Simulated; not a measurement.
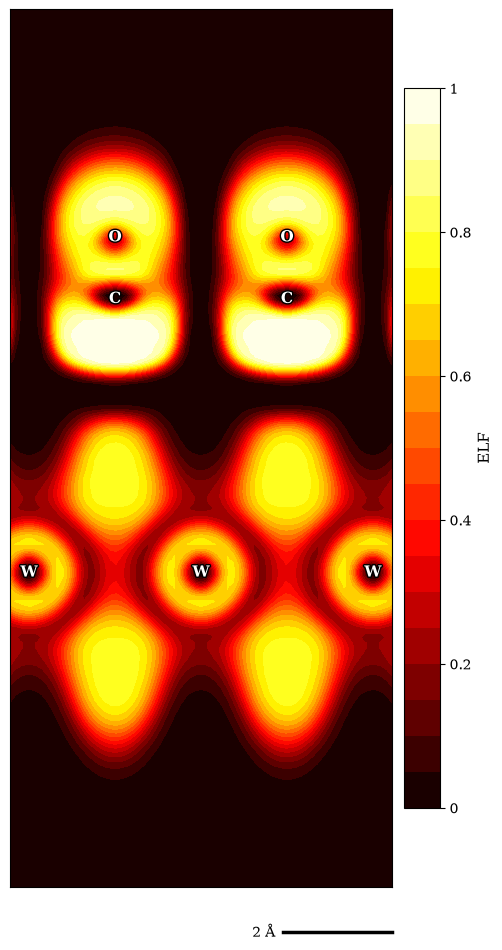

Figure 1: WCS$_{2}$O (slab). ELF on the (010) plane of the calculation cell, a cut from vacuum to vacuum.

A point of a scan over the structure, not its minimum; PAW files of the earlier set (soft_1).

Method: DFT PBE+D3(BJ), scalar-relativistic, plane waves, PAW.

In a PAW calculation such maps are meaningful between the atoms, not at the nuclei.

**What do the fields say about this system?**

- Atoms in the plane: W, C and O.
- Atoms just off the plane (S, 0.9 Å away) can leave unmarked features too.
- C–O (1.14 Å): the ELF peaks at about 0.85 between the atoms.
- The ELF also peaks beside O, away from the bonds: lone-pair regions.
- The features right at W lie inside the PAW spheres, where the map follows smoothed inner orbitals and isn't to be read closely.

**Does the calculation make it a metal, or give it a gap?**

It is metallic or semimetallic at this level of theory: no gap opens.

Time and hardware: the PBE+D3(BJ) relaxation behind this (5 atoms in its input) took 94 s of wall time on one thread of Arm Neoverse V2, with a peak memory of 0.42 GiB. The host was shared, so the time is rough. The program was a development build.
